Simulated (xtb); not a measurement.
C2H6As2: frequency calculation (part 1 of 2)

C2H6As2, SMILES C1C[As@@H][As@H]1, computed with GFN1-xTB (xtb 6.7.1).

The geometry was optimised with GFN1-xTB.

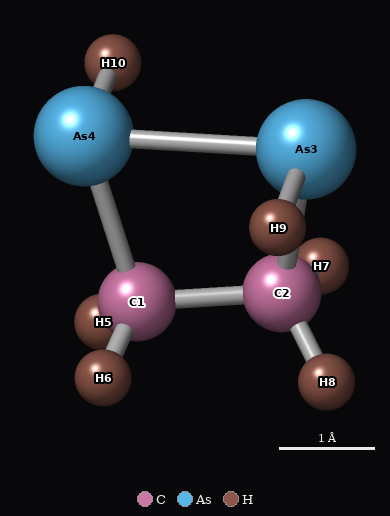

**Figure 1.** The structure (ball-and-stick view, seen at a tilt; atoms are numbered from 1 in the order of the input). Bond lengths as drawn: As–As 2.41 Å, As–C 1.99 Å, As–H 1.50 Å, C–C 1.53 Å and C–H 1.09 Å.

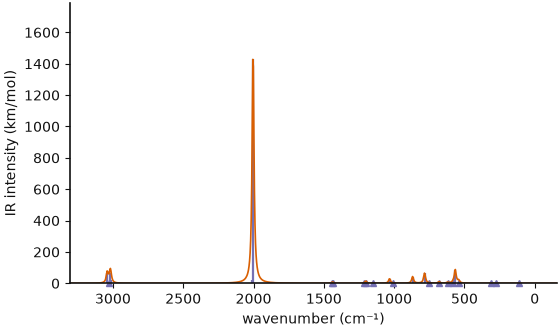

**Figure 2.** Harmonic infrared spectrum, unscaled: sticks (degenerate modes added up, dark ones marked on the axis) with a Lorentzian envelope of 16 cm⁻¹ full width, scaled to the tallest stick. 24 modes from 111 to 3040 cm⁻¹, none imaginary. The strongest line is at 2003 cm⁻¹ (1428 km/mol).

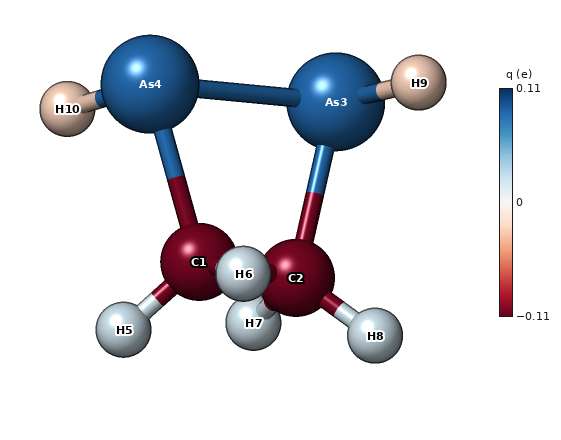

**Figure 3.** Mulliken charges, as the colour of each atom (ball-and-stick view, seen at a tilt; atoms are numbered from 1 in the order of the input). By element: C −0.10, As +0.09 and H −0.02 to +0.02 e.

These pictures come from the run below.

### Input file (coord)
```
$coord
     -1.343311815690      0.563780892021     -1.050196396500  c
     -0.217961011214     -1.767971070416      0.230319820069  c
      2.457815592211     -0.256889369382      2.382150958181  as
      1.295860792701      3.152308840272     -0.411298891025  as
     -1.820694429293      0.240751108277     -3.027473532479  h
     -3.079592178996      1.128601133410     -0.094788662411  h
      0.664106451977     -2.991568736111     -1.173689998744  h
     -1.627640008401     -2.900124888941      1.216681268079  h
      0.647212300423      0.637858156106      4.369840485107  h
      3.024242100806      2.193235037502     -2.441563947539  h
$end
```

### File detailed.inp
```
$chrg 0
$spin 0
$symmetry
   desy=0.3
$end
```

Launched with:
```bash
xtb coord --hess --gfn1 --input detailed.inp > coord.out
```

### Log
```
* xtb version 6.7.1
   ID    Z sym.   atoms
    1    6 c      1, 2
    2   33 as     3, 4
    3    1 h      5-10

           -------------------------------------------------
          |                Calculation Setup                |
           -------------------------------------------------

          program call               : xtb coord --hess --gfn1 --input detailed.inp
          coordinate file            : coord
          omp threads                :                     1

########################################################################
[WARNING] Please study the warnings concerning your input carefully
-1- prog_main_parseArguments: The use of '--gfn1' is discouraged, please use '--gfn 1' next time
########################################################################

           -------------------------------------------------
          |                 G F N 1 - x T B                 |
           -------------------------------------------------

      * Hamiltonian:
        H0-scaling (s, p, d)           1.850000    2.250000    2.000000
        zeta-weighting                 0.000000
      * Dispersion:
        s8                             2.400000
        a1                             0.630000
        a2                             5.000000
        s9                             0.000000
      * Repulsion:
        kExp                           1.500000
        rExp                           1.000000
      * Coulomb:
        alpha                          2.000000
        third order                    atomic
        anisotropic                    false
      * Halogen bond correction:
        rad-scale                      1.300000
        damping                        0.440000

          ...................................................
          :                      SETUP                      :
          :.................................................:
          :  # basis functions                  40          :
          :  # atomic orbitals                  38          :
          :  # shells                           22          :
          :  # electrons                        24          :
          :  # halogen bonds                     0          :
          :  max. iterations                   250          :
          :  Hamiltonian                  GFN1-xTB          :
          :  restarted?                      false          :
          :  GBSA solvation                  false          :
          :  PC potential                    false          :
          :  electronic temp.          300.0000000     K    :
          :  accuracy                    1.0000000          :
          :  -> integral cutoff          0.2500000E+02      :
          :  -> integral neglect         0.1000000E-07      :
          :  -> SCF convergence          0.1000000E-05 Eh   :
          :  -> wf. convergence          0.2000000E-04 e    :
          :  Broyden damping             0.4000000          :
          :  net charge                          0          :
          :  unpaired electrons                  0          :
          ...................................................

 iter      E             dE          RMSdq      gap      omega  full diag
   1    -12.2197987 -0.122198E+02  0.657E+00    4.24       0.0  T
   2    -12.2310874 -0.112886E-01  0.377E+00    4.23       1.0  T
   3    -12.1191766  0.111911E+00  0.328E+00    4.12       1.0  T
   4    -12.2762265 -0.157050E+00  0.343E-01    4.30       1.0  T
   5    -12.2770835 -0.857001E-03  0.133E-01    4.31       1.0  T
   6    -12.2775142 -0.430626E-03  0.641E-02    4.31       1.0  T
   7    -12.2776155 -0.101338E-03  0.182E-02    4.31       1.7  T
   8    -12.2776225 -0.697433E-05  0.442E-03    4.31       7.2  T
   9    -12.2776230 -0.488859E-06  0.139E-03    4.31      22.8  T
  10    -12.2776230 -0.588867E-07  0.612E-05    4.31     516.5  T
  11    -12.2776230 -0.109702E-09  0.809E-06    4.31    3910.5  T

   *** convergence criteria satisfied after 11 iterations ***

         #    Occupation            Energy/Eh            Energy/eV
      -------------------------------------------------------------
         1        2.0000           -0.7338137             -19.9681
       ...           ...                  ...                  ...
         6        2.0000           -0.5063935             -13.7797
         7        2.0000           -0.4817754             -13.1098
         8        2.0000           -0.4686286             -12.7520
         9        2.0000           -0.4544256             -12.3655
        10        2.0000           -0.4418207             -12.0226
        11        2.0000           -0.3974738             -10.8158
        12        2.0000           -0.3858797             -10.5003 (HOMO)
        13                         -0.2276478              -6.1946 (LUMO)
        14                         -0.2099043              -5.7118
        15                         -0.1809521              -4.9240
        16                         -0.1435553              -3.9063
        17                         -0.1044950              -2.8435
       ...                                ...                  ...
        38                          0.9197511              25.0277
      -------------------------------------------------------------
                  HL-Gap            0.1582319 Eh            4.3057 eV
             Fermi-level           -0.3067638 Eh           -8.3475 eV

 SCC (total)                   0 d,  0 h,  0 min,  0.014 sec
 SCC setup                      ...        0 min,  0.000 sec (  0.767%)
 Dispersion                     ...        0 min,  0.000 sec (  0.301%)
 classical contributions        ...        0 min,  0.000 sec (  0.136%)
 integral evaluation            ...        0 min,  0.003 sec ( 23.221%)
 iterations                     ...        0 min,  0.004 sec ( 31.359%)
 molecular gradient             ...        0 min,  0.006 sec ( 42.993%)
 printout                       ...        0 min,  0.000 sec (  1.089%)

         :::::::::::::::::::::::::::::::::::::::::::::::::::::
         ::                     SUMMARY                     ::
         :::::::::::::::::::::::::::::::::::::::::::::::::::::
         :: total energy             -12.181206724758 Eh    ::
         :: gradient norm              0.000081863934 Eh/a0 ::
         :: HOMO-LUMO gap              4.305708286074 eV    ::
         ::.................................................::
         :: SCC energy               -12.277623022787 Eh    ::
         :: -> electrostatic           0.004218661567 Eh    ::
         :: repulsion energy           0.100512835496 Eh    ::
         :: dispersion energy         -0.004096537467 Eh    ::
         :: halogen bond corr.         0.000000000000 Eh    ::
         :: add. restraining           0.000000000000 Eh    ::
         :: total charge              -0.000000000000 e     ::
         :::::::::::::::::::::::::::::::::::::::::::::::::::::

           -------------------------------------------------
          |                Numerical Hessian                |
           -------------------------------------------------
step length          :   0.00500
SCC accuracy         :   0.30000
Hessian scale factor :   1.00000
frozen atoms in %    :   0.00000    0
RMS gradient         :   0.00008
estimated CPU  time      0.01 min

writing file <hessian>.

 projected vibrational frequencies (cm⁻¹)
eigval :       -0.00    -0.00    -0.00    -0.00     0.00     0.00
eigval :      110.89   273.02   312.10   540.93   565.45   580.16
eigval :      620.48   679.96   754.21   783.53   868.55  1011.23
eigval :     1032.71  1150.39  1201.57  1217.30  1436.40  1443.84
eigval :     2003.38  2009.01  3013.99  3018.66  3028.19  3040.40
           -------------------------------------------------
          |                Property Printout                |
           -------------------------------------------------

    * Orbital Energies and Occupations
```

Run time: the xtb run behind this (10 atoms in its input) took 0.76 s (wall time) on one thread of Intel Xeon Platinum 8259CL (Skylake/Cascade Lake). The host was shared with other jobs, which can slow a run.
